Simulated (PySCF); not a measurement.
Atomic calculation, with input and output: Cl

- system: Cl, configuration 1s2 2s2 2p6 3s2 3p5, multiplicity 2.
- method: unrestricted M06-L, aug-cc-pV(Q+d)Z plus 1 even-tempered diffuse shell per l, non-relativistic, point nucleus (PySCF)

Key numbers:

| quantity | value |
| --- | --- |
| outcome | converged |
| total energy | −460.151317 hartree |
| kinetic energy | 459.357510 hartree |
| ⟨S²⟩ | 0.755 |
| ⟨L²⟩ | 2.02 |
| SCF iterations | 6 |
| hardware | 1 CPU thread, shared host |
| CPU time | 2.6 s (integrals apart) |

The input:
```python
from pyscf import gto, scf, dft, mp, cc
import basis_set_exchange as bse
mol = gto.M(atom="Cl 0 0 0", charge=0, spin=1, symmetry="D2h",
            basis=gto.basis.parse(bse.get_basis("aug-cc-pV(Q+d)Z", elements=["Cl"], fmt="nwchem", augment_diffuse=1)))
mf = dft.UKS(mol, xc="M06L")
mf.irrep_nelec = {'Ag': (3, 3), 'B1u': (2, 2), 'B2u': (2, 2), 'B3u': (2, 1)}
mf.kernel()
```

The script is an equivalent of what the driver set up; the driver started from orbitals of its own, so the log can be shorter than this script's would be, and it computed the properties (radii, ⟨L²⟩, response) afterwards. It held the occupations shell by shell, which the script's counts by irreducible representation don't always enforce.

The program's output (extracts):
```
damping factor = 0
level_shift factor = 0
DIIS = <class 'pyscf.scf.diis.CDIIS'>
diis_start_cycle = 1
diis_space = 10
diis_damp = 0
SCF conv_tol = 1e-09
SCF conv_tol_grad = None
number electrons alpha = 9  beta = 8
XC functionals = M06L
    Y. Zhao and D. G. Truhlar.,  J. Chem. Phys. 125, 194101 (2006)
    Y. Zhao and D. G. Truhlar.,  J. Chem. Phys. 125, 194101 (2006)
    Y. Zhao and D. G. Truhlar.,  Theor. Chem. Acc. 120, 215 (2008)
cycle= 1 E= -460.151045277469  delta_E= -0.00513  |g|= 0.0224  |ddm|= 0.397
cycle= 2 E= -460.151238507704  delta_E= -0.000193  |g|= 0.0132  |ddm|= 0.065
cycle= 3 E= -460.15131520831  delta_E= -7.67e-05  |g|= 0.00239  |ddm|= 0.0338
cycle= 4 E= -460.151317100865  delta_E= -1.89e-06  |g|= 0.000308  |ddm|= 0.00613
cycle= 5 E= -460.151317152448  delta_E= -5.16e-08  |g|= 1.19e-05  |ddm|= 0.00174
cycle= 6 E= -460.151317152604  delta_E= -1.56e-10  |g|= 2.23e-06  |ddm|= 6.12e-05
converged SCF energy = -460.151317152604  <S^2> = 0.7546939  2S+1 = 2.0046884
```

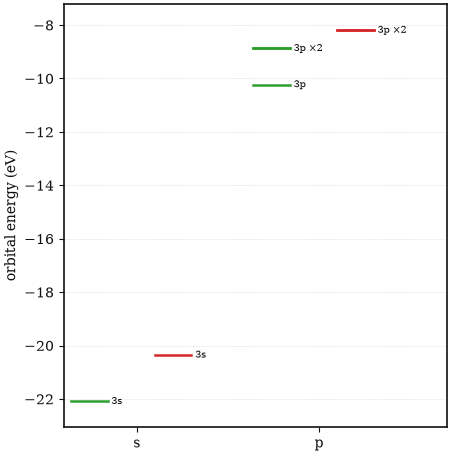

*Orbital energies of the mean field, from the top down to −22.1 eV, by angular momentum, α spin at the left of each column and β at the right; ×n counts the orbitals under one label.*

The highest filled orbital is 3p β at −8.19 eV, the lowest empty one p β at −7.31 eV.
